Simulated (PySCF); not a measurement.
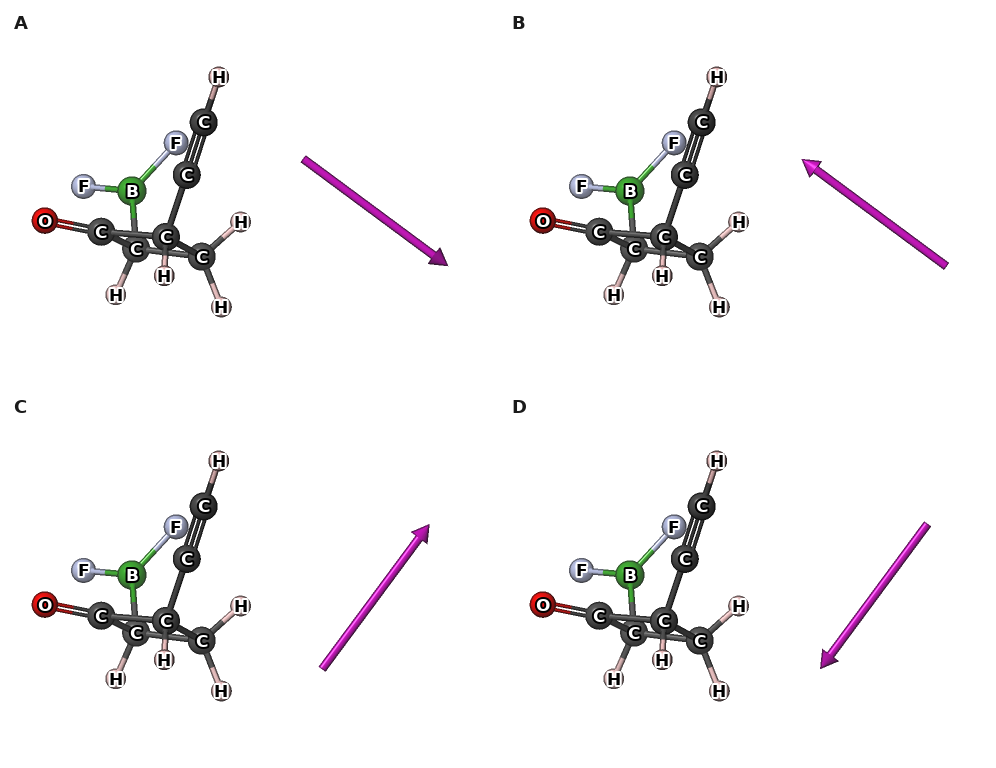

The same molecule four times, each with an arrow. Computed geometry: GFN2-xTB optimisation. No frequency run is at hand to confirm it as a minimum. Method: CAM-B3LYP/def2-SVPD, gas phase (PySCF 2.14.0).

**Which arrow points along the dipole moment, from the negative to the positive end?**

A. The dipole moment is 3.47 D.

The geometry is semi-empirical. Around B such bond lengths and angles can be off by a tenth of an ångström or more and by several degrees, and values that hang on the shape move with them.

Timing: the TDDFT CAM-B3LYP/def2-SVPD run behind this (15 atoms in its input) needed 93 s of wall time on one thread of Arm Neoverse V1, with a peak memory of 1.2 GiB. The host was shared with other jobs, which can slow a run.
